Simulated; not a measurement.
# MoS₂, MoSe₂ and MoTe₂ side by side

MoS₂, MoSe₂ and MoTe₂ in single layers of one structure, each from a PBE calculation with spin–orbit coupling by the program. They differ in one element alone, S, Se and Te, which stand in one column of the periodic table. Each panel has its zero at its own valence-band top.

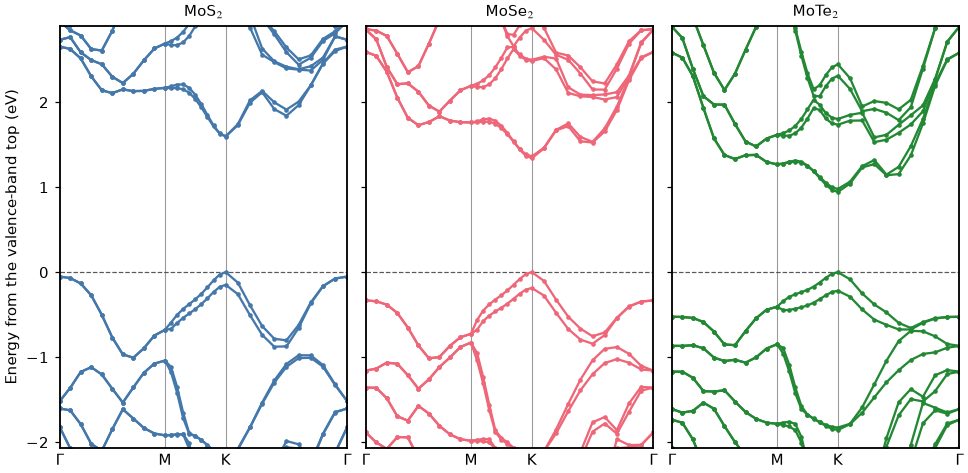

| compound | a (Å) | gap on the path (eV) | kind | valence top | conduction bottom |
| --- | --- | --- | --- | --- | --- |
| MoS₂ | 3.18 | 1.60 | direct | K | K |
| MoSe₂ | 3.32 | 1.34 | direct | K | K |
| MoTe₂ | 3.56 | 0.94 | direct | K | K |

From MoS₂ to MoTe₂ the gap falls at each step, from 1.60 to 0.94 eV. All three gaps are direct on this path. Spin–orbit coupling is included.

Run times and hardware (SCF and bands, PBE, spin-orbit, 3 atoms, k-mesh 9×9×1, cutoff 420 eV), on shared hosts:

| formula | hardware | wall time |
| --- | --- | --- |
| MoS2 | 1 × NVIDIA H100 80GB HBM3 (shared by up to 3 runs) with 3 threads of AMD EPYC 7R13 (Zen 3) | 8.4 s |
| MoSe2 | 1 × NVIDIA H100 80GB HBM3 (shared by up to 6 runs) with 3 threads of AMD EPYC 7R13 (Zen 3) | 17 s |
| Te2Mo | 1 × NVIDIA H100 80GB HBM3 (shared by up to 6 runs) with 3 threads of AMD EPYC 7R13 (Zen 3) | 14 s |
